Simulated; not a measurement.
Geometry relaxation, with input and output: C2F4O (charge +1)

The run: geometry relaxation of C2F4O, charge +1, multiplicity 2. Method and program: wB97X-V/def2-SVP, UKS.

The geometry comes from this level: PBE0-D4/def2-TZVP. Figures and captions count atoms from 1; the log counts them from 0 in places.

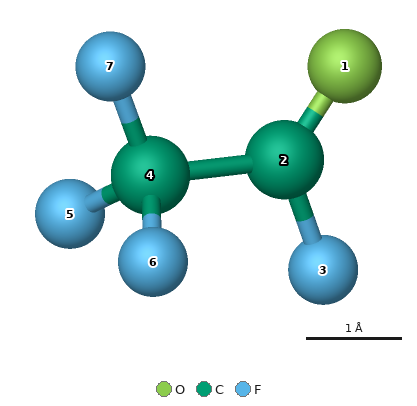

The input geometry (ball-and-stick view, seen at a tilt; atoms are numbered from 1 in the order of the input). Bond lengths as drawn: C–C 1.54 Å, C–F 1.32 to 1.33 Å and C–O 1.17 Å.

**Key numbers**

| quantity | value |
| --- | --- |
| outcome | converged |
| total energy | −549.760940 hartree |
| basis functions | 98 |
| largest force | 0.008 eV/Å |
| ⟨S²⟩ | 0.757 |
| SCF solution under orbital rotations | stable |
| hardware | 1 thread of Intel Xeon @ 2.50GHz (Skylake/Cascade Lake), 64 GiB of memory available, shared host |
| wall time | 3.9 min |
| peak memory | 0.45 GiB |

**The input**
```yaml
crystal:
  periodic: [false, false, false]
  atoms:
    - {symbol: O, position_ang: [1.061180, -1.396170, 0.701140]}
    - {symbol: C, position_ang: [0.088980, -0.798110, 0.435150]}
    - {symbol: F, position_ang: [-1.136840, -1.201010, 0.739860]}
    - {symbol: C, position_ang: [0.018150, 0.551850, -0.306440]}
    - {symbol: F, position_ang: [-0.697880, 0.418270, -1.418740]}
    - {symbol: F, position_ang: [-0.564330, 1.461580, 0.468830]}
    - {symbol: F, position_ang: [1.230750, 0.963590, -0.619810]}
basis:
  gaussian: {orbitals: def2-SVP}
total_charge: 1
magnetization: {spin_polarized: true, initial_magnetization: 1}
hamiltonian: {xc: {name: wB97X-V}}
relax: {}
```

Run as:
```bash
dft run in.yaml --threads 1 --pin off --max-ram 3480MiB --events-out events.jsonl --progress --plain --runs-dir runs
```

**What the program printed**
```
The last accepted step is kept in runs//last_step.txt (removed where the run ends without a failure and the disk answers)
Functional definition: wB97X-V
  name "wB97X-V"
  parameter omega = 0.3/bohr
  parameter cx = 0.167
  parameter cx1 = 0.603
  parameter cx2 = 1.194
  parameter css0 = 0.556
  parameter css1 = -0.257
  parameter cos0 = 1.219
  parameter cos1 = -1.850
  parameter b = 6.0
  parameter c = 0.01
  exchange = spin_sum(e_x_unif_sr(omega)*poly(b97_u_x, 1 - cx, cx1, cx2)) + cx*exact_x_sr(omega) + exact_x_lr(omega)
  correlation = spin_sum(e_c_pw_same_spin*poly(b97_u_same, css0, css1))
      + integral(e_c_pw_opposite_spin*poly(b97_u_opposite, cos0, cos1)) + vv10(b, c)
1034 factors; integrals over basis functions are off by at most 3.3e-4 eV
242 factors; integrals over basis functions are off by at most 4.1e-7 eV
mean field evaluation 1: about -14951.6397 eV, gradient 4.8e1 eV
mean field evaluation 2: about -14947.8707 eV, gradient 6.1e1 eV
mean field evaluation 4: about -14958.9797 eV, gradient 4.0e0 eV
mean field evaluation 8: about -14959.1011 eV, gradient 1.7e-1 eV
mean field evaluation 16: about -14959.1437 eV, gradient 4.2e-3 eV
mean field -14959.14367057 eV, -549.7383902216 hartree, gradient 2.7e-5 eV, S^2 0.758000; 0 other end points of the search recorded, 0 dependent functions left out
the calculation of the forces begins
reference -14959.14366990 eV, -549.7383901969 hartree; 28, 27 occupied and 70, 71 virtual orbitals, 1034 factors
relax step   1: F+E_penalty+E_count = -14959.14367057 eV  Δ(F+E_penalty+E_count) = +0.000e0 eV  max|allowed force component| = 5.568e0 eV/Å  Δτ_max = 0.0000 Å  (42 SCF iters, accepted)
these checks for a lower state are left out or cut short: starts, cluster_reference, orbital_swaps, neighbouring_geometries, increment
1034 factors; integrals over basis functions are off by at most 3.4e-4 eV
242 factors; integrals over basis functions are off by at most 4.1e-7 eV
mean field -14959.52065009 eV, -549.7522439635 hartree, gradient 1.6e-5 eV, S^2 0.757736; 0 other end points of the search recorded, 0 dependent functions left out
the calculation of the forces begins
reference -14959.52064941 eV, -549.7522439387 hartree; 28, 27 occupied and 70, 71 virtual orbitals, 1034 factors
relax step   2: F+E_penalty+E_count = -14959.52065009 eV  Δ(F+E_penalty+E_count) = -3.770e-1 eV  max|allowed force component| = 2.568e0 eV/Å  Δτ_max = 0.0529 Å  (45 SCF iters, accepted)
these checks for a lower state are left out or cut short: starts, cluster_reference, orbital_swaps, neighbouring_geometries, increment
1034 factors; integrals over basis functions are off by at most 3.8e-4 eV
242 factors; integrals over basis functions are off by at most 4.2e-7 eV
mean field evaluation 32: about -14959.4327 eV, gradient 5.3e0 eV
mean field -14959.64872272 eV, -549.7569505460 hartree, gradient 1.4e-5 eV, S^2 0.757819; 0 other end points of the search recorded, 0 dependent functions left out
the calculation of the forces begins
reference -14959.64872204 eV, -549.7569505209 hartree; 28, 27 occupied and 70, 71 virtual orbitals, 1034 factors
relax step   3: F+E_penalty+E_count = -14959.64872272 eV  Δ(F+E_penalty+E_count) = -1.281e-1 eV  max|allowed force component| = 9.517e-1 eV/Å  Δτ_max = 0.0475 Å  (50 SCF iters, accepted)
these checks for a lower state are left out or cut short: starts, cluster_reference, orbital_swaps, neighbouring_geometries, increment
1034 factors; integrals over basis functions are off by at most 3.8e-4 eV
242 factors; integrals over basis functions are off by at most 4.2e-7 eV
mean field -14959.67959733 eV, -549.7580851668 hartree, gradient 2.1e-5 eV, S^2 0.758645; 0 other end points of the search recorded, 0 dependent functions left out
the calculation of the forces begins
reference -14959.67959664 eV, -549.7580851415 hartree; 28, 27 occupied and 70, 71 virtual orbitals, 1034 factors
relax step   4: F+E_penalty+E_count = -14959.67959733 eV  Δ(F+E_penalty+E_count) = -3.087e-2 eV  max|allowed force component| = 1.031e0 eV/Å  Δτ_max = 0.0399 Å  (44 SCF iters, accepted)
these checks for a lower state are left out or cut short: starts, cluster_reference, orbital_swaps, neighbouring_geometries, increment
1034 factors; integrals over basis functions are off by at most 3.8e-4 eV
242 factors; integrals over basis functions are off by at most 4.2e-7 eV
mean field -14959.73137036 eV, -549.7599877906 hartree, gradient 3.6e-5 eV, S^2 0.758252; 0 other end points of the search recorded, 0 dependent functions left out
the calculation of the forces begins
reference -14959.73136966 eV, -549.7599877651 hartree; 28, 27 occupied and 70, 71 virtual orbitals, 1034 factors
relax step   5: F+E_penalty+E_count = -14959.73137036 eV  Δ(F+E_penalty+E_count) = -5.177e-2 eV  max|allowed force component| = 6.397e-1 eV/Å  Δτ_max = 0.0579 Å  (45 SCF iters, accepted)
these checks for a lower state are left out or cut short: starts, cluster_reference, orbital_swaps, neighbouring_geometries, increment
1034 factors; integrals over basis functions are off by at most 4.1e-4 eV
242 factors; integrals over basis functions are off by at most 4.1e-7 eV
mean field -14959.73573180 eV, -549.7601480706 hartree, gradient 2.1e-5 eV, S^2 0.757859; 0 other end points of the search recorded, 0 dependent functions left out
the calculation of the forces begins
reference -14959.73573111 eV, -549.7601480451 hartree; 28, 27 occupied and 70, 71 virtual orbitals, 1034 factors
relax step   6: F+E_penalty+E_count = -14959.73573180 eV  Δ(F+E_penalty+E_count) = -4.361e-3 eV  max|allowed force component| = 5.751e-1 eV/Å  Δτ_max = 0.0369 Å  (40 SCF iters, accepted)
these checks for a lower state are left out or cut short: starts, cluster_reference, orbital_swaps, neighbouring_geometries, increment
1034 factors; integrals over basis functions are off by at most 4.0e-4 eV
242 factors; integrals over basis functions are off by at most 4.2e-7 eV
mean field evaluation 64: about -14959.7557 eV, gradient 1.5e-3 eV
mean field -14959.75572363 eV, -549.7608827569 hartree, gradient 1.6e-5 eV, S^2 0.756849; 0 other end points of the search recorded, 0 dependent functions left out
the calculation of the forces begins
reference -14959.75572294 eV, -549.7608827313 hartree; 28, 27 occupied and 70, 71 virtual orbitals, 1034 factors
relax step   7: F+E_penalty+E_count = -14959.75572363 eV  Δ(F+E_penalty+E_count) = -1.999e-2 eV  max|allowed force component| = 1.639e-1 eV/Å  Δτ_max = 0.0415 Å  (42 SCF iters, accepted)
these checks for a lower state are left out or cut short: starts, cluster_reference, orbital_swaps, neighbouring_geometries, increment
1034 factors; integrals over basis functions are off by at most 4.0e-4 eV
242 factors; integrals over basis functions are off by at most 4.2e-7 eV
mean field -14959.75645646 eV, -549.7609096878 hartree, gradient 1.8e-5 eV, S^2 0.756898; 0 other end points of the search recorded, 0 dependent functions left out
the calculation of the forces begins
reference -14959.75645576 eV, -549.7609096622 hartree; 28, 27 occupied and 70, 71 virtual orbitals, 1034 factors
relax step   8: F+E_penalty+E_count = -14959.75645646 eV  Δ(F+E_penalty+E_count) = -7.328e-4 eV  max|allowed force component| = 1.360e-1 eV/Å  Δτ_max = 0.0097 Å  (44 SCF iters, accepted)
these checks for a lower state are left out or cut short: starts, cluster_reference, orbital_swaps, neighbouring_geometries, increment
1034 factors; integrals over basis functions are off by at most 4.0e-4 eV
242 factors; integrals over basis functions are off by at most 4.2e-7 eV
mean field -14959.75699860 eV, -549.7609296109 hartree, gradient 1.2e-5 eV, S^2 0.757208; 0 other end points of the search recorded, 0 dependent functions left out
the calculation of the forces begins
reference -14959.75699790 eV, -549.7609295854 hartree; 28, 27 occupied and 70, 71 virtual orbitals, 1034 factors
relax step   9: F+E_penalty+E_count = -14959.75699860 eV  Δ(F+E_penalty+E_count) = -5.421e-4 eV  max|allowed force component| = 8.082e-2 eV/Å  Δτ_max = 0.0138 Å  (43 SCF iters, accepted)
these checks for a lower state are left out or cut short: starts, cluster_reference, orbital_swaps, neighbouring_geometries, increment
1034 factors; integrals over basis functions are off by at most 4.0e-4 eV
242 factors; integrals over basis functions are off by at most 4.2e-7 eV
mean field -14959.75728239 eV, -549.7609400401 hartree, gradient 1.3e-5 eV, S^2 0.757124; 0 other end points of the search recorded, 0 dependent functions left out
the calculation of the forces begins
reference -14959.75728169 eV, -549.7609400146 hartree; 28, 27 occupied and 70, 71 virtual orbitals, 1034 factors
relax step  10: F+E_penalty+E_count = -14959.75728239 eV  Δ(F+E_penalty+E_count) = -2.838e-4 eV  max|allowed force component| = 6.828e-3 eV/Å  Δτ_max = 0.0045 Å  (36 SCF iters, accepted)
1034 factors; integrals over basis functions are off by at most 4.0e-4 eV
242 factors; integrals over basis functions are off by at most 4.2e-7 eV
mean field evaluation 96: about -14959.7540 eV, gradient 3.2e-1 eV
```

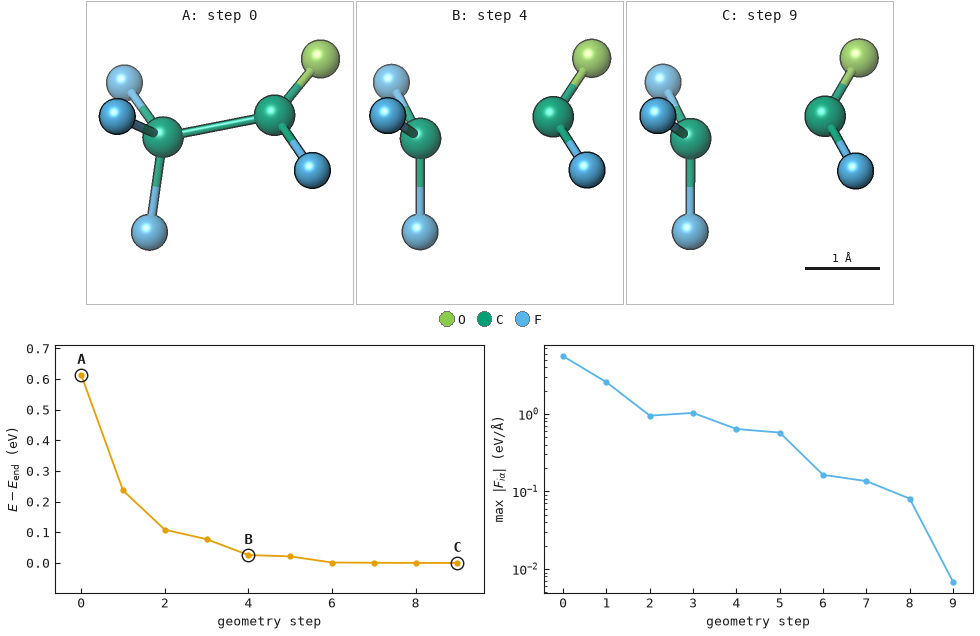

Frames of the relaxation (ball-and-stick view, seen at a tilt) above the curves, on which the letters mark them (the first geometry is step 0 here and step 1 in the log).

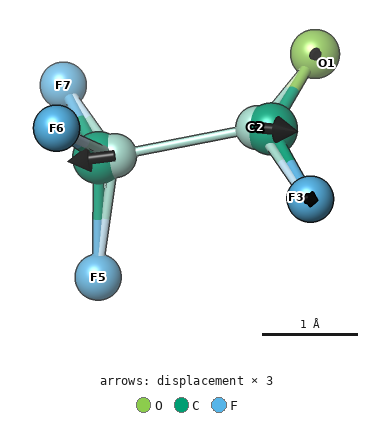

Start (faint) and end (solid) with the displacements as black arrows, magnified 3 times (ball-and-stick view, seen at a tilt). The two geometries are laid on each other by the best rigid fit. The largest move after the best rigid fit is that of C4, 0.17 Å. By element the largest moves are C 0.17 Å, F 0.05 Å, O 0.03 Å. Among the contacts that change: C2–C4 1.542 → 1.857 Å, C2–F3 1.326 → 1.260 Å, C4–F5 1.330 → 1.285 Å, C4–F7 1.318 → 1.274 Å. Among the angles that change: O1–C2–F3 124.0° → 136.8°, F5–C4–F7 109.1° → 115.5°, F5–C4–F6 108.7° → 114.9°. The energy falls by 0.614 eV in 9 geometry steps. Largest force component: 5.6 eV/Å at the start, 0.0068 eV/Å at the end. (Atoms are counted from 1 in the order of the input.)

```
mean field -14959.75728239 eV, -549.7609400401 hartree, gradient 1.3e-5 eV, S^2 0.757124; 1 other end points of the search recorded, 0 dependent functions left out
the calculation of the forces begins
reference -14959.75728169 eV, -549.7609400146 hartree; 28, 27 occupied and 70, 71 virtual orbitals, 1034 factors
Total energy: -14959.75728169 eV, -549.7609400146 hartree
Atom 0 at     1.087372    -1.382641     0.688700 Å, force     0.001510     0.004679    -0.002179 eV/Å
Atom 1 at     0.031838    -0.923685     0.508097 Å, force     0.003604    -0.006828     0.002505 eV/Å
Atom 2 at    -1.161385    -1.237398     0.763568 Å, force    -0.006709     0.002299    -0.000213 eV/Å
Atom 3 at     0.028421     0.701548    -0.389478 Å, force     0.000753    -0.001133     0.000255 eV/Å
Atom 4 at    -0.684256     0.409094    -1.417688 Å, force     0.002321    -0.002650    -0.005032 eV/Å
Atom 5 at    -0.551243     1.454880     0.474841 Å, force     0.001480     0.002721     0.005836 eV/Å
Atom 6 at     1.249262     0.978203    -0.628050 Å, force    -0.002959     0.000912    -0.001172 eV/Å
Dipole moment:    -0.042745    -0.205162     0.116324 e Å
```

**Trajectory as extended XYZ (Å, eV, eV/Å), 10 frames, from step=1 to step=10**
```
7
Properties=species:S:1:pos:R:3:forces:R:3 step=1 energy=-14959.14367
O     1.0612   -1.3962    0.7011    2.4056  -1.1232   0.4608
C     0.0890   -0.7981    0.4351   -5.5679  -0.9091   0.8748
F    -1.1368   -1.2010    0.7399    2.3481   0.5195  -0.4439
C     0.0181    0.5518   -0.3064    0.3093   4.7924  -2.6686
F    -0.6979    0.4183   -1.4187    0.4614  -0.9519   1.2395
F    -0.5643    1.4616    0.4688    0.3801  -1.5805   0.1009
F     1.2308    0.9636   -0.6198   -0.3365  -0.7473   0.4365
7
Properties=species:S:1:pos:R:3:forces:R:3 step=2 energy=-14959.52065
O     1.0582   -1.3895    0.6976    0.7396  -0.0771  -0.0069
C     0.0573   -0.7904    0.4330   -2.5683  -1.3387   0.9123
F    -1.1318   -1.1979    0.7379    1.3845   0.4132  -0.3210
C     0.0277    0.5971   -0.3321    0.3084   2.0711  -1.1650
F    -0.6976    0.3818   -1.4087    0.3823  -0.1537   0.6536
F    -0.5630    1.4336    0.4943    0.3179  -0.6563  -0.2560
F     1.2492    0.9654   -0.6221   -0.5643  -0.2585   0.1830
7
Properties=species:S:1:pos:R:3:forces:R:3 step=3 energy=-14959.64872
O     1.0517   -1.3901    0.6983   -0.0734   0.5067  -0.2755
C     0.0201   -0.8151    0.4491    0.9517  -0.7909   0.3729
F    -1.1169   -1.2243    0.7517   -0.9353  -0.0528   0.0921
C     0.0356    0.6353   -0.3538    0.0584   0.3121  -0.1755
F    -0.6844    0.3858   -1.4038   -0.0702  -0.0375  -0.1284
F    -0.5509    1.4307    0.4869   -0.0535   0.0924   0.1062
F     1.2448    0.9777   -0.6285    0.1222  -0.0301   0.0082
7
Properties=species:S:1:pos:R:3:forces:R:3 step=4 energy=-14959.67960
O     1.0609   -1.4099    0.7084   -0.5010   0.7904  -0.4056
C     0.0248   -0.8499    0.4679    1.0315  -0.7823   0.3679
F    -1.1255   -1.2449    0.7642   -0.6284   0.1183  -0.0246
C     0.0321    0.6631   -0.3689    0.0932   0.1605  -0.0953
F    -0.6874    0.4043   -1.4158    0.0981  -0.0389   0.1343
F    -0.5540    1.4506    0.4778    0.0856  -0.1404  -0.0489
F     1.2491    0.9867   -0.6336   -0.1790  -0.1076   0.0723
7
Properties=species:S:1:pos:R:3:forces:R:3 step=5 energy=-14959.73137
O     1.0701   -1.4115    0.7081   -0.3441   0.5754  -0.2970
C     0.0285   -0.9006    0.4957    0.6397  -0.6203   0.3041
F    -1.1471   -1.2557    0.7722   -0.2727   0.2339  -0.1125
C     0.0328    0.7026   -0.3908    0.0645  -0.0684   0.0327
F    -0.6850    0.4098   -1.4196    0.0983   0.0412   0.0816
F    -0.5520    1.4565    0.4747    0.0864  -0.0525  -0.0884
F     1.2528    0.9990   -0.6403   -0.2722  -0.1092   0.0795
7
Properties=species:S:1:pos:R:3:forces:R:3 step=6 energy=-14959.73573
O     1.0780   -1.4094    0.6916   -0.2400   0.4653   0.0225
C     0.0340   -0.8982    0.5321    0.5001  -0.5751  -0.3745
F    -1.1528   -1.2546    0.7412   -0.2892   0.1567   0.1564
C     0.0306    0.7026   -0.3858    0.0785   0.1365   0.0491
F    -0.6907    0.3998   -1.4086    0.1390  -0.0327   0.1370
F    -0.5502    1.4700    0.4697    0.0696  -0.0389  -0.0596
F     1.2512    0.9897   -0.6402   -0.2579  -0.1118   0.0691
7
Properties=species:S:1:pos:R:3:forces:R:3 step=7 energy=-14959.75572
O     1.0877   -1.3948    0.6956    0.1636  -0.0500   0.0178
C     0.0364   -0.9358    0.5147   -0.1639   0.1058  -0.0489
F    -1.1623   -1.2372    0.7629    0.0015  -0.0051   0.0043
C     0.0279    0.7130   -0.3957   -0.0118  -0.1176   0.0695
F    -0.6853    0.4115   -1.4180   -0.0181   0.0064  -0.0617
F    -0.5522    1.4576    0.4725   -0.0147   0.0524   0.0301
F     1.2478    0.9857   -0.6320    0.0435   0.0081  -0.0110
7
Properties=species:S:1:pos:R:3:forces:R:3 step=8 energy=-14959.75646
O     1.0885   -1.3869    0.6906    0.1360  -0.0534   0.0211
C     0.0334   -0.9331    0.5132   -0.1001   0.0904  -0.0452
F    -1.1609   -1.2431    0.7669   -0.0397  -0.0001   0.0039
C     0.0269    0.7102   -0.3941   -0.0070  -0.0773   0.0460
F    -0.6851    0.4153   -1.4199   -0.0025  -0.0096  -0.0408
F    -0.5525    1.4602    0.4707    0.0008   0.0279   0.0300
F     1.2497    0.9774   -0.6274    0.0125   0.0220  -0.0150
7
Properties=species:S:1:pos:R:3:forces:R:3 step=9 energy=-14959.75700
O     1.0875   -1.3842    0.6905   -0.0808   0.0445  -0.0384
C     0.0326   -0.9226    0.5043    0.0769  -0.0328   0.0665
F    -1.1607   -1.2330    0.7633   -0.0117  -0.0141  -0.0094
C     0.0284    0.6995   -0.3885    0.0041   0.0037  -0.0095
F    -0.6840    0.4084   -1.4169   -0.0229  -0.0162  -0.0376
F    -0.5516    1.4527    0.4752   -0.0138   0.0096   0.0357
F     1.2478    0.9792   -0.6279    0.0482   0.0052  -0.0072
7
Properties=species:S:1:pos:R:3:forces:R:3 step=10 energy=-14959.75728
O     1.0874   -1.3826    0.6887    0.0015   0.0047  -0.0022
C     0.0318   -0.9237    0.5081    0.0036  -0.0068   0.0025
F    -1.1614   -1.2374    0.7636   -0.0067   0.0023  -0.0002
C     0.0284    0.7015   -0.3895    0.0008  -0.0011   0.0003
F    -0.6843    0.4091   -1.4177    0.0023  -0.0027  -0.0050
F    -0.5512    1.4549    0.4748    0.0015   0.0027   0.0058
F     1.2493    0.9782   -0.6280   -0.0030   0.0009  -0.0012
```

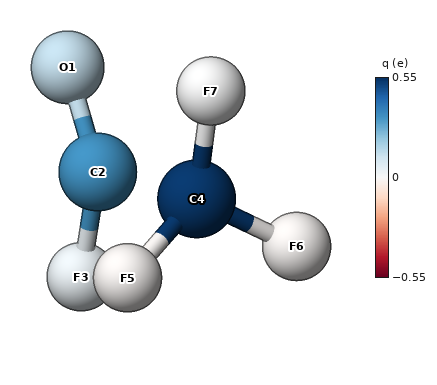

Mulliken charges, as the colour of each atom (ball-and-stick view, seen at a tilt; atoms are numbered from 1 in the order of the input). By element: O +0.13, C +0.33 to +0.53 and F −0.01 to +0.04 e.
